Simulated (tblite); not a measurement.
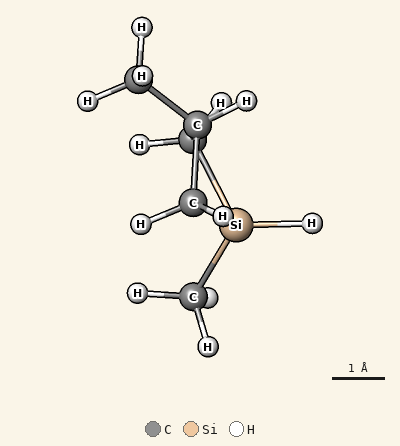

Figure 1. The starting structure (ball-and-stick view, seen at an oblique angle). Bond lengths as drawn: C–C 1.54 to 1.57 Å, C–H 1.08 to 1.10 Å, C–Si 1.83 to 1.89 Å and H–Si 1.47 Å.

## C₅H₁₂Si: geometry relaxation (part 1 of 4)

C₅H₁₂Si, computed with GFN2-xTB geometry optimisation, gas phase (tblite 0.8.0).

It belongs to a series of runs on one base structure; here: constitutional isomer.

Input:
```
{"job": {"kind": "relax", "xc": "GFN2-xTB", "basis": "xTB"}, "charge": 0, "multiplicity": 1}
C      2.381300    -0.583500    -0.160900
C      1.119100     0.220300    -0.523300
C     -0.090400    -0.655800    -0.976400
Si    -1.233600     0.667400    -0.247100
C     -2.576600    -0.044300     0.775400
C      0.377100     0.854500     0.712200
H      3.147900     0.081700     0.241100
H      2.785500    -1.068000    -1.045200
H      2.162900    -1.355100     0.588100
H      1.399200     0.971700    -1.262000
H     -0.181000    -0.795200    -2.062100
H     -0.192400    -1.626100    -0.480100
H     -1.568700     1.788600    -1.137200
H     -3.012900     0.707500     1.428100
H     -2.228800    -0.856500     1.402100
H     -3.385900    -0.435900     0.155500
H      0.677900     1.884700     0.949900
H      0.410500     0.250300     1.630300
```

The first line tells a small driver script what to run in tblite; the rest is the geometry in Å.

Launched with:
```bash
OMP_NUM_THREADS=1 python <driver script> task.json out
```

Output:
```
step      E/eV     max force
  0    -503.66787    1.949
  1    -503.77016    0.745
  2    -503.81544    0.641
  3    -503.86499    0.518
  4    -503.88146    0.344
  5    -503.89858    0.510
  6    -503.91323    0.489
  7    -503.92613    0.276
  8    -503.93371    0.202
  9    -503.93847    0.157
 10    -503.94182    0.159
 11    -503.94488    0.125
 12    -503.94806    0.134
 13    -503.95175    0.141
 14    -503.95572    0.158
 15    -503.95953    0.133
 16    -503.96326    0.170
 17    -503.96746    0.182
 18    -503.97191    0.151
 19    -503.97521    0.112
 20    -503.97685    0.103
 21    -503.97774    0.096
 22    -503.97859    0.074
 23    -503.97937    0.078
 24    -503.97990    0.048
 25    -503.98026    0.044
 26    -503.98068    0.064
 27    -503.98129    0.071
 28    -503.98197    0.065
 29    -503.98249    0.054
 30    -503.98282    0.045
 31    -503.98306    0.048
 32    -503.98329    0.039
 33    -503.98347    0.028
 34    -503.98363    0.034
 35    -503.98382    0.035
 36    -503.98406    0.044
 37    -503.98429    0.041
 38    -503.98445    0.031
 39    -503.98460    0.029
 40    -503.98483    0.044
 41    -503.98526    0.072
 42    -503.98598    0.088
 43    -503.98686    0.073
 44    -503.98766    0.074
 45    -503.98836    0.060
 46    -503.98917    0.080
 47    -503.99018    0.101
 48    -503.99128    0.103
 49    -503.99228    0.073
 50    -503.99312    0.071
 51    -503.99386    0.077
 52    -503.99446    0.056
 53    -503.99484    0.043
 54    -503.99507    0.034
 55    -503.99527    0.037
 56    -503.99548    0.042
 57    -503.99564    0.028
 58    -503.99572    0.016
 59    -503.99574    0.013
 60    -503.99576    0.012
 61    -503.99578    0.010
 62    -503.99581    0.014
 63    -503.99584    0.017
 64    -503.99586    0.014
 65    -503.99587    0.006
```

Trajectory as extended XYZ (Å, eV, eV/Å), 45 of the 66 frames kept, from step=0 to step=65:
```
18
Properties=species:S:1:pos:R:3:forces:R:3 step=0 energy=-503.66787
C     2.3813   -0.5835   -0.1609   -0.2990   0.1900   0.1130
C     1.1191    0.2203   -0.5233   -0.0090  -1.3040   1.4480
C    -0.0904   -0.6558   -0.9764    0.0020   0.5960  -1.1000
Si   -1.2336    0.6674   -0.2471    0.3850   0.2110  -0.4140
C    -2.5766   -0.0443    0.7754   -1.5500  -0.3530   0.5950
C     0.3771    0.8545    0.7122    0.6250   0.8850  -0.4390
H     3.1479    0.0817    0.2411   -0.0840  -0.0620   0.0010
H     2.7855   -1.0680   -1.0452   -0.0060  -0.0500  -0.0600
H     2.1629   -1.3551    0.5881   -0.0110   0.2510  -0.2110
H     1.3992    0.9717   -1.2620   -0.3220  -0.0350   0.0730
H    -0.1810   -0.7952   -2.0621    0.3450  -0.2260   0.2870
H    -0.1924   -1.6261   -0.4801    0.4110   0.3150  -0.1180
H    -1.5687    1.7886   -1.1372   -0.0500  -0.0920   0.0740
H    -3.0129    0.7075    1.4281   -0.0530  -0.0530   0.0130
H    -2.2288   -0.8565    1.4021    0.0450  -0.0550   0.0390
H    -3.3859   -0.4359    0.1555    0.0800   0.0540   0.1400
H     0.6779    1.8847    0.9499    0.2260  -0.4260   0.0660
H     0.4105    0.2503    1.6303    0.2640   0.1550  -0.5090
18
Properties=species:S:1:pos:R:3:forces:R:3 step=1 energy=-503.77016
C     2.3770   -0.5808   -0.1593    0.0200  -0.1050   0.0760
C     1.1189    0.2017   -0.5026    0.0280  -0.2000   0.2900
C    -0.0904   -0.6473   -0.9921    0.0660   0.1870  -0.1410
Si   -1.2281    0.6704   -0.2531   -0.1640  -0.0500   0.0760
C    -2.5987   -0.0494    0.7839   -0.3320  -0.0720   0.1670
C     0.3860    0.8671    0.7059    0.2540   0.0880  -0.2030
H     3.1467    0.0808    0.2411   -0.0860  -0.0250   0.0090
H     2.7854   -1.0687   -1.0460   -0.0800   0.0280   0.0400
H     2.1628   -1.3515    0.5851    0.0060   0.1050  -0.0780
H     1.3946    0.9712   -1.2609   -0.3790  -0.4380   0.4690
H    -0.1760   -0.7984   -2.0580    0.3560  -0.2190  -0.2300
H    -0.1865   -1.6216   -0.4818    0.3150   0.4790  -0.2490
H    -1.5694    1.7872   -1.1362   -0.0710  -0.0050   0.0060
H    -3.0137    0.7068    1.4283   -0.2240   0.1120   0.1970
H    -2.2281   -0.8573    1.4027   -0.0280  -0.0630   0.0600
H    -3.3847   -0.4351    0.1575   -0.2870  -0.1070  -0.0560
H     0.6811    1.8786    0.9508    0.4050   0.0340   0.0940
H     0.4143    0.2525    1.6231    0.2010   0.2490  -0.5240
18
Properties=species:S:1:pos:R:3:forces:R:3 step=3 energy=-503.86499
C     2.3776   -0.5854   -0.1549    0.0690  -0.0840   0.0050
C     1.1195    0.1826   -0.4798   -0.0260   0.2790  -0.4360
C    -0.0858   -0.6303   -1.0084    0.0270   0.0000   0.0700
Si   -1.2364    0.6685   -0.2492   -0.2170  -0.0610   0.2140
C    -2.6280   -0.0551    0.7974    0.2060   0.1070  -0.1140
C     0.4022    0.8797    0.6893   -0.2260   0.0030  -0.0030
H     3.1411    0.0791    0.2422    0.0140   0.0370   0.0480
H     2.7801   -1.0676   -1.0443   -0.0390  -0.0110  -0.0150
H     2.1630   -1.3467    0.5820    0.0170  -0.2150   0.1950
H     1.3693    0.9442   -1.2316   -0.0370  -0.0650   0.0720
H    -0.1488   -0.8135   -2.0716    0.3340  -0.0290  -0.2040
H    -0.1638   -1.5913   -0.4975    0.0970   0.0380  -0.0510
H    -1.5748    1.7861   -1.1351   -0.0810  -0.0160   0.0240
H    -3.0297    0.7125    1.4413   -0.2280  -0.0370   0.1210
H    -2.2313   -0.8614    1.4069   -0.1740   0.0050   0.0420
H    -3.4038   -0.4419    0.1558   -0.2460  -0.0660   0.0740
H     0.7112    1.8790    0.9565    0.3980   0.1320  -0.0510
H     0.4295    0.2676    1.5891    0.1120  -0.0160   0.0090
18
Properties=species:S:1:pos:R:3:forces:R:3 step=4 energy=-503.88146
C     2.3785   -0.5876   -0.1536   -0.0090  -0.0530   0.0300
C     1.1191    0.1814   -0.4805   -0.0480   0.1760  -0.2630
C    -0.0843   -0.6256   -1.0125   -0.0100  -0.0240   0.0070
Si   -1.2415    0.6674   -0.2451   -0.1100  -0.0190   0.1080
C    -2.6332   -0.0549    0.7992    0.0960   0.0800  -0.0790
C     0.4026    0.8840    0.6850   -0.1790   0.0340   0.0360
H     3.1400    0.0794    0.2433    0.0160   0.0230   0.0440
H     2.7783   -1.0676   -1.0443   -0.0170  -0.0300  -0.0220
H     2.1633   -1.3493    0.5846    0.0280  -0.1870   0.1610
H     1.3627    0.9371   -1.2238    0.0930   0.1610  -0.1700
H    -0.1361   -0.8176   -2.0778    0.2960   0.0300  -0.1130
H    -0.1564   -1.5836   -0.5020    0.0510  -0.0740   0.0030
H    -1.5775    1.7854   -1.1343   -0.0830  -0.0340   0.0430
H    -3.0374    0.7130    1.4463   -0.1840  -0.1060   0.0550
H    -2.2351   -0.8623    1.4087   -0.1940   0.0310   0.0260
H    -3.4124   -0.4444    0.1571   -0.1520  -0.0170   0.1400
H     0.7254    1.8808    0.9569    0.3230   0.0640  -0.1010
H     0.4353    0.2709    1.5811    0.0840  -0.0560   0.0970
18
Properties=species:S:1:pos:R:3:forces:R:3 step=6 energy=-503.91323
C     2.3770   -0.5939   -0.1486   -0.1320   0.0410   0.0350
C     1.1158    0.1855   -0.4888    0.0120  -0.0050   0.1470
C    -0.0829   -0.6188   -1.0222   -0.0120  -0.0350  -0.0950
Si   -1.2535    0.6652   -0.2357    0.1440   0.0290  -0.1440
C    -2.6435   -0.0520    0.8007   -0.2340  -0.0440   0.0830
C     0.3981    0.8947    0.6798    0.1610   0.0430   0.0500
H     3.1380    0.0798    0.2474   -0.0530  -0.0720   0.0060
H     2.7740   -1.0696   -1.0448   -0.0120  -0.0300   0.0580
H     2.1659   -1.3618    0.5958    0.0270   0.0310  -0.0440
H     1.3583    0.9380   -1.2244    0.2130   0.2940  -0.3270
H    -0.0965   -0.8223   -2.0930    0.1340   0.1130   0.0910
H    -0.1402   -1.5748   -0.5098   -0.0110  -0.1440   0.0230
H    -1.5879    1.7817   -1.1297   -0.0930  -0.0400   0.0570
H    -3.0614    0.7064    1.4572   -0.0770  -0.1270  -0.0420
H    -2.2537   -0.8618    1.4133   -0.1500   0.0300   0.0190
H    -3.4346   -0.4488    0.1689    0.0050   0.0580   0.1510
H     0.7680    1.8847    0.9504    0.0570  -0.1320  -0.1600
H     0.4504    0.2742    1.5718    0.0210  -0.0090   0.0910
18
Properties=species:S:1:pos:R:3:forces:R:3 step=7 energy=-503.92613
C     2.3736   -0.5962   -0.1457   -0.1120   0.0740  -0.0040
C     1.1147    0.1904   -0.4928    0.0700  -0.0210   0.1530
C    -0.0824   -0.6175   -1.0271    0.0570  -0.0100  -0.0510
Si   -1.2566    0.6644   -0.2338    0.1590  -0.0080  -0.1260
C    -2.6512   -0.0509    0.8023   -0.2140  -0.0600   0.0940
C     0.3985    0.8994    0.6793    0.2460  -0.0090  -0.0060
H     3.1358    0.0783    0.2497   -0.0710  -0.0960  -0.0010
H     2.7716   -1.0713   -1.0434   -0.0240  -0.0190   0.0960
H     2.1678   -1.3679    0.6009   -0.0080   0.1240  -0.1200
H     1.3623    0.9458   -1.2329    0.1710   0.1360  -0.1680
H    -0.0742   -0.8212   -2.0987    0.0390   0.1150   0.1220
H    -0.1335   -1.5749   -0.5128   -0.0220  -0.0920  -0.0140
H    -1.5952    1.7790   -1.1262   -0.0960  -0.0180   0.0400
H    -3.0751    0.7000    1.4616   -0.0500  -0.0510  -0.0300
H    -2.2668   -0.8607    1.4160   -0.0980  -0.0080   0.0380
H    -3.4457   -0.4496    0.1783   -0.0020   0.0480   0.0680
H     0.7900    1.8841    0.9429   -0.0490  -0.1410  -0.1340
H     0.4578    0.2752    1.5707    0.0040   0.0380   0.0440
18
Properties=species:S:1:pos:R:3:forces:R:3 step=9 energy=-503.93847
C     2.3672   -0.5954   -0.1441    0.0310   0.0310  -0.0430
C     1.1176    0.1969   -0.4952    0.0860  -0.0050  -0.0470
C    -0.0777   -0.6171   -1.0306    0.1090   0.0170   0.0630
Si   -1.2544    0.6617   -0.2345    0.0170  -0.0610   0.0490
C    -2.6628   -0.0513    0.8061    0.0140  -0.0110   0.0100
C     0.4077    0.9007    0.6780    0.0690  -0.0730  -0.0620
H     3.1310    0.0729    0.2521   -0.0040  -0.0290   0.0240
H     2.7680   -1.0738   -1.0376   -0.0110  -0.0250   0.0390
H     2.1682   -1.3682    0.6006   -0.0890   0.1050  -0.0760
H     1.3735    0.9560   -1.2453    0.0660  -0.0990   0.0840
H    -0.0523   -0.8146   -2.0998   -0.0360   0.0750   0.0310
H    -0.1284   -1.5787   -0.5170    0.0040   0.0090  -0.0630
H    -1.6071    1.7760   -1.1212   -0.0810  -0.0130   0.0300
H    -3.0909    0.6933    1.4651   -0.0350   0.0590   0.0120
H    -2.2837   -0.8608    1.4209   -0.0500  -0.0480   0.0580
H    -3.4579   -0.4488    0.1885   -0.0570   0.0060  -0.0530
H     0.8084    1.8793    0.9300   -0.0560   0.0070  -0.0520
H     0.4650    0.2781    1.5722    0.0240   0.0560  -0.0060
18
Properties=species:S:1:pos:R:3:forces:R:3 step=10 energy=-503.94182
C     2.3658   -0.5940   -0.1448    0.0870  -0.0060  -0.0330
C     1.1207    0.1979   -0.4960    0.0560   0.0040  -0.0950
C    -0.0736   -0.6165   -1.0302    0.0720   0.0120   0.0580
Si   -1.2526    0.6596   -0.2341   -0.0410  -0.0530   0.0940
C    -2.6664   -0.0520    0.8077    0.0610   0.0040  -0.0140
C     0.4128    0.8993    0.6760   -0.0270  -0.0440  -0.0420
H     3.1294    0.0704    0.2534    0.0440   0.0150   0.0360
H     2.7668   -1.0752   -1.0348    0.0140  -0.0370  -0.0160
H     2.1660   -1.3650    0.5981   -0.1130   0.0470  -0.0140
H     1.3788    0.9568   -1.2471    0.0430  -0.1130   0.1030
H    -0.0477   -0.8105   -2.0987   -0.0440   0.0580  -0.0160
H    -0.1272   -1.5798   -0.5196    0.0230   0.0200  -0.0600
H    -1.6125    1.7748   -1.1190   -0.0670  -0.0320   0.0420
H    -3.0958    0.6929    1.4661   -0.0170   0.0600   0.0050
H    -2.2896   -0.8620    1.4238   -0.0510  -0.0390   0.0500
H    -3.4623   -0.4483    0.1900   -0.0440   0.0050  -0.0590
H     0.8112    1.8776    0.9250   -0.0370   0.0600  -0.0290
H     0.4674    0.2803    1.5727    0.0410   0.0400  -0.0090
18
Properties=species:S:1:pos:R:3:forces:R:3 step=12 energy=-503.94806
C     2.3683   -0.5923   -0.1472    0.0910  -0.0580   0.0220
C     1.1290    0.1983   -0.4998   -0.0180  -0.0030  -0.0130
C    -0.0635   -0.6144   -1.0289   -0.0610   0.0000  -0.0340
Si   -1.2513    0.6532   -0.2288   -0.0580  -0.0200   0.0710
C    -2.6726   -0.0537    0.8111    0.0160  -0.0010  -0.0040
C     0.4208    0.8966    0.6704   -0.0920   0.0620   0.0240
H     3.1300    0.0672    0.2578    0.1010   0.0450   0.0280
H     2.7663   -1.0804   -1.0317    0.0720  -0.0470  -0.0790
H     2.1550   -1.3572    0.5933   -0.0940  -0.0560   0.0780
H     1.3912    0.9534   -1.2463    0.0320  -0.0060  -0.0040
H    -0.0415   -0.7998   -2.0976   -0.0530   0.0320  -0.0720
H    -0.1226   -1.5810   -0.5278    0.0600  -0.0080  -0.0270
H    -1.6263    1.7698   -1.1117   -0.0370  -0.0750   0.0720
H    -3.1053    0.6948    1.4674    0.0350   0.0130  -0.0390
H    -2.3040   -0.8661    1.4317   -0.0650   0.0020   0.0140
H    -3.4716   -0.4463    0.1902    0.0350   0.0260  -0.0210
H     0.8144    1.8777    0.9138   -0.0300   0.0890  -0.0110
H     0.4750    0.2867    1.5725    0.0670   0.0040  -0.0060
18
Properties=species:S:1:pos:R:3:forces:R:3 step=13 energy=-503.95175
C     2.3724   -0.5927   -0.1482    0.0340  -0.0640   0.0530
C     1.1338    0.1982   -0.5023   -0.0420  -0.0090   0.0640
C    -0.0586   -0.6130   -1.0290   -0.1130   0.0000  -0.0850
Si   -1.2520    0.6484   -0.2234   -0.0190  -0.0080   0.0220
C    -2.6763   -0.0549    0.8132   -0.0390  -0.0150   0.0170
C     0.4236    0.8965    0.6674   -0.0570   0.1010   0.0480
H     3.1331    0.0663    0.2614    0.0890   0.0100   0.0030
H     2.7679   -1.0850   -1.0319    0.0850  -0.0310  -0.0520
H     2.1453   -1.3535    0.5923   -0.0410  -0.0800   0.0860
H     1.3999    0.9507   -1.2456    0.0250   0.0660  -0.0760
H    -0.0392   -0.7921   -2.0989   -0.0600   0.0210  -0.0760
H    -0.1179   -1.5819   -0.5338    0.0720  -0.0260  -0.0140
H    -1.6362    1.7645   -1.1051   -0.0250  -0.0860   0.0790
H    -3.1103    0.6965    1.4672    0.0560  -0.0090  -0.0550
H    -2.3149   -0.8688    1.4371   -0.0670   0.0190  -0.0010
H    -3.4766   -0.4443    0.1896    0.0720   0.0340   0.0000
H     0.8154    1.8802    0.9064   -0.0420   0.0760  -0.0070
H     0.4818    0.2910    1.5720    0.0710  -0.0020  -0.0050
18
Properties=species:S:1:pos:R:3:forces:R:3 step=15 energy=-503.95953
C     2.3819   -0.5972   -0.1472   -0.1150  -0.0230   0.0630
C     1.1426    0.1993   -0.5060   -0.0370   0.0120   0.0750
C    -0.0535   -0.6100   -1.0330   -0.0640   0.0090  -0.0880
Si   -1.2540    0.6369   -0.2104    0.0650  -0.0180  -0.0420
C    -2.6851   -0.0581    0.8184   -0.0630  -0.0230   0.0310
C     0.4273    0.9010    0.6633    0.0570   0.0720   0.0290
H     3.1439    0.0631    0.2688   -0.0100  -0.1150  -0.0530
H     2.7760   -1.0960   -1.0330    0.0440   0.0330   0.0990
H     2.1232   -1.3499    0.5944    0.1050  -0.0660   0.0360
H     1.4200    0.9483   -1.2479   -0.0280   0.0910  -0.0920
H    -0.0382   -0.7738   -2.1062   -0.0740   0.0050  -0.0440
H    -0.1036   -1.5852   -0.5484    0.0660  -0.0180  -0.0330
H    -1.6595    1.7484   -1.0861   -0.0140  -0.0550   0.0530
H    -3.1183    0.7004    1.4639    0.0510   0.0020  -0.0320
H    -2.3426   -0.8738    1.4493   -0.0440   0.0080   0.0010
H    -3.4838   -0.4384    0.1877    0.0650   0.0180  -0.0070
H     0.8146    1.8905    0.8899   -0.0670   0.0450   0.0080
H     0.5006    0.3008    1.5710    0.0620   0.0240  -0.0040
18
Properties=species:S:1:pos:R:3:forces:R:3 step=16 energy=-503.96326
C     2.3839   -0.6003   -0.1451   -0.1410   0.0080   0.0350
C     1.1454    0.2009   -0.5069   -0.0160   0.0300   0.0040
C    -0.0533   -0.6087   -1.0366    0.0160   0.0120  -0.0410
Si   -1.2539    0.6309   -0.2048    0.0700  -0.0330  -0.0250
C    -2.6895   -0.0599    0.8211   -0.0130  -0.0110   0.0130
C     0.4294    0.9047    0.6626    0.0780   0.0180  -0.0050
H     3.1493    0.0590    0.2709   -0.0610  -0.1490  -0.0540
H     2.7813   -1.1002   -1.0313   -0.0010   0.0500   0.1560
H     2.1155   -1.3505    0.5970    0.1480  -0.0480   0.0080
H     1.4284    0.9492   -1.2511   -0.0600   0.0420  -0.0350
H    -0.0406   -0.7652   -2.1114   -0.0730   0.0020  -0.0200
H    -0.0953   -1.5872   -0.5561    0.0500   0.0060  -0.0580
H    -1.6705    1.7392   -1.0757   -0.0150  -0.0200   0.0240
H    -3.1202    0.7025    1.4613    0.0280   0.0270  -0.0020
H    -2.3566   -0.8759    1.4549   -0.0250  -0.0150   0.0160
H    -3.4851   -0.4351    0.1862    0.0250  -0.0020  -0.0290
H     0.8120    1.8974    0.8827   -0.0650   0.0380   0.0170
H     0.5110    0.3058    1.5706    0.0530   0.0450  -0.0020
18
Properties=species:S:1:pos:R:3:forces:R:3 step=18 energy=-503.97191
C     2.3810   -0.6069   -0.1386   -0.0610   0.0300  -0.0230
C     1.1509    0.2062   -0.5103    0.0240   0.0400  -0.1310
C    -0.0506   -0.6050   -1.0466    0.1330   0.0090   0.0580
Si   -1.2501    0.6149   -0.1922    0.0080  -0.0380   0.0480
C    -2.6984   -0.0644    0.8274    0.0970   0.0140  -0.0280
C     0.4376    0.9139    0.6601    0.0220  -0.0710  -0.0590
H     3.1577    0.0407    0.2729   -0.1000  -0.0820   0.0200
H     2.7928   -1.1074   -1.0182   -0.0910   0.0120   0.1200
H     2.1070   -1.3555    0.6039    0.1290  -0.0190  -0.0170
H     1.4433    0.9529   -1.2593   -0.0890  -0.0560   0.0750
H    -0.0513   -0.7453   -2.1244   -0.0430   0.0080   0.0210
H    -0.0732   -1.5912   -0.5777    0.0160   0.0390  -0.0940
H    -1.6963    1.7173   -1.0508   -0.0040   0.0390  -0.0290
H    -3.1225    0.7095    1.4554   -0.0120   0.0470   0.0340
H    -2.3897   -0.8819    1.4688    0.0050  -0.0390   0.0320
H    -3.4867   -0.4280    0.1803   -0.0410  -0.0260  -0.0480
H     0.8014    1.9160    0.8678   -0.0350   0.0150   0.0130
H     0.5385    0.3204    1.5699    0.0410   0.0770   0.0070
18
Properties=species:S:1:pos:R:3:forces:R:3 step=19 energy=-503.97521
C     2.3776   -0.6090   -0.1361    0.0040   0.0110  -0.0210
C     1.1536    0.2087   -0.5134    0.0230   0.0200  -0.1030
C    -0.0467   -0.6030   -1.0504    0.0970   0.0090   0.0560
Si   -1.2477    0.6075   -0.1864   -0.0220  -0.0170   0.0500
C    -2.7013   -0.0663    0.8300    0.0850   0.0110  -0.0250
C     0.4423    0.9169    0.6578   -0.0200  -0.0580  -0.0470
H     3.1588    0.0306    0.2741   -0.0720  -0.0010   0.0670
H     2.7956   -1.1101   -1.0096   -0.1000  -0.0330   0.0310
H     2.1069   -1.3582    0.6063    0.0750  -0.0160  -0.0080
H     1.4475    0.9540   -1.2618   -0.0650  -0.0470   0.0630
H    -0.0570   -0.7367   -2.1293   -0.0190   0.0170   0.0250
H    -0.0631   -1.5921   -0.5892    0.0110   0.0200  -0.0810
H    -1.7073    1.7087   -1.0407    0.0130   0.0370  -0.0310
H    -3.1235    0.7134    1.4534   -0.0090   0.0200   0.0210
H    -2.4037   -0.8852    1.4754    0.0090  -0.0240   0.0200
H    -3.4878   -0.4254    0.1768   -0.0270  -0.0170  -0.0240
H     0.7958    1.9238    0.8617   -0.0200  -0.0050  -0.0030
H     0.5513    0.3286    1.5696    0.0390   0.0700   0.0110
```

Cost: the GFN2-xTB geometry optimisation behind this (18 atoms in its input) needed 0.41 s of wall time on one thread of Arm Neoverse V1, with a peak memory of 0.18 GiB. The host was shared with other jobs.
